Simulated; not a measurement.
N2···CH6Si (SMILES N#N.C[SiH3])

Input

```
crystal:
  periodic: [false, false, false]
  atoms:
    - {symbol: N, position_ang: [-0.824037, -0.825020, -3.677489]}
    - {symbol: N, position_ang: [-0.121318, 0.005306, -3.737836]}
    - {symbol: C, position_ang: [-0.051430, -0.021802, -0.037601]}
    - {symbol: Si, position_ang: [0.270103, 0.213796, 1.790294]}
    - {symbol: H, position_ang: [0.136025, -1.056254, -0.333823]}
    - {symbol: H, position_ang: [0.597421, 0.625017, -0.632214]}
    - {symbol: H, position_ang: [-1.088188, 0.218852, -0.283014]}
    - {symbol: H, position_ang: [-0.615063, -0.668632, 2.597828]}
    - {symbol: H, position_ang: [0.013489, 1.623489, 2.191781]}
    - {symbol: H, position_ang: [1.682997, -0.114952, 2.121974]}
basis:
  gaussian: {orbitals: "def2-TZVPPD.json"}
hamiltonian: {xc: pbe0, dispersion: d4}
output: {orbitals: {seedname: orbitals}}
```

Command:

```sh
dft run in.yaml --threads 4 --pin off --events-out ev --progress --plain --max-ram 9574MiB
```

Geometry: PBE0-D4/def2-TZVP.

Theory: RKS PBE0-D4/def2-TZVPPD.

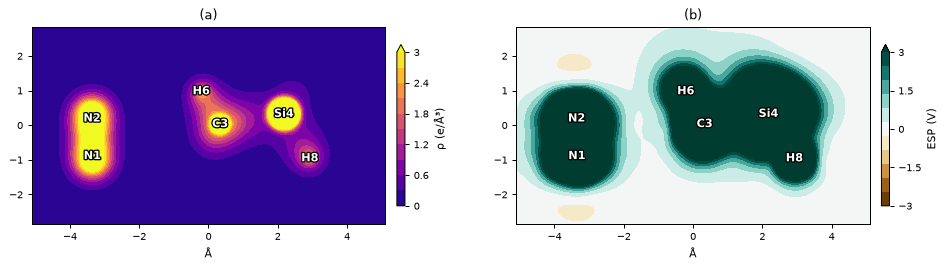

Figure 1. (a) electron density; (b) molecular electrostatic potential on the plane of atoms C3, Si4 and H8.

### Describe what can be read from this map.

The section cuts through N, C, Si and H sites.
C3···N2 (3.70 Å): the density falls to about 0.02 e/Å³ on the way; a weak contact between the two molecules.
N–N (1.09 Å): the density is about 4.8 e/Å³ at the midpoint.
C–Si (1.87 Å): ρ is about 0.96 e/Å³ halfway.
C–H (1.09 Å): the density is about 1.9 e/Å³ at the midpoint.
Si–H (1.49 Å): ρ at the midpoint is about 0.8 e/Å³.
Outside the dense part of the complex the potential is most negative (−0.4 V) near N2.

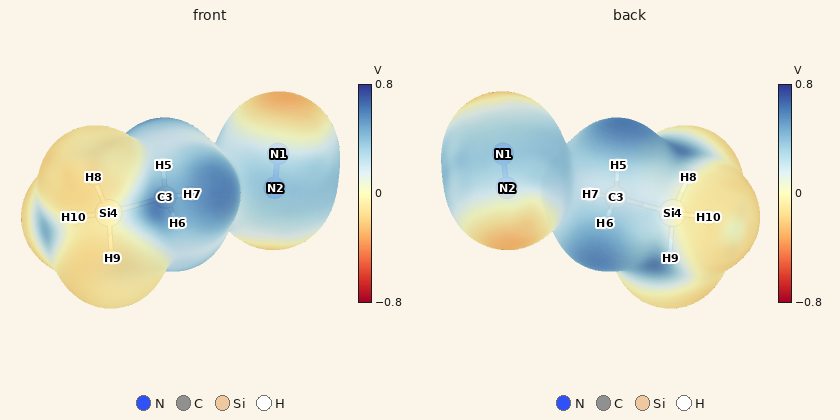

Figure 2. The molecular electrostatic potential painted on the density surface at 0.001 e/bohr³, seen from the front and from behind; the colour scale runs from red (negative) to blue (positive).

### Where is the surface potential most negative and most positive?

The most negative region (about −0.3 V) lies over N1 and N2, the most positive (about +0.6 V) over Si4, H5, H6 and H7.

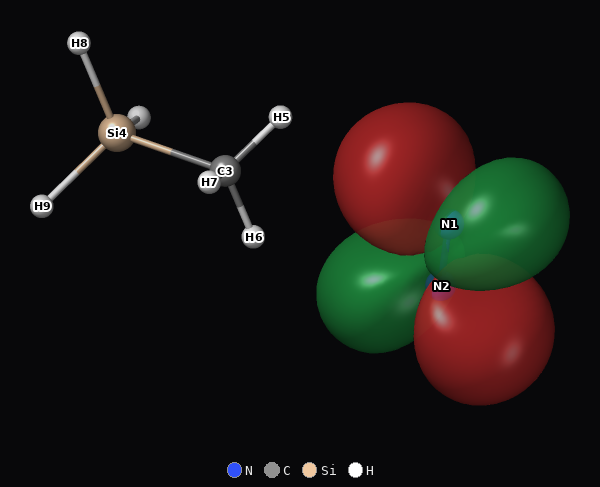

Figure 3. One frontier orbital at ±0.08 Å⁻³ᐟ² (green and red are the two phases), seen at a tilt.

### Which orbital is it: HOMO or LUMO?

The LUMO, at −0.56 eV. It lies mainly on N1 (about 50 %) and N2 (about 50 %); π-antibonding (π*) across N1–N2.

Time and hardware: the PBE0-D4/def2-TZVPPD run behind this (10 atoms in its input) took 2.4 s of wall time on 4 threads of Arm Neoverse V1. The host was shared, so the time is rough. The program was a development build.
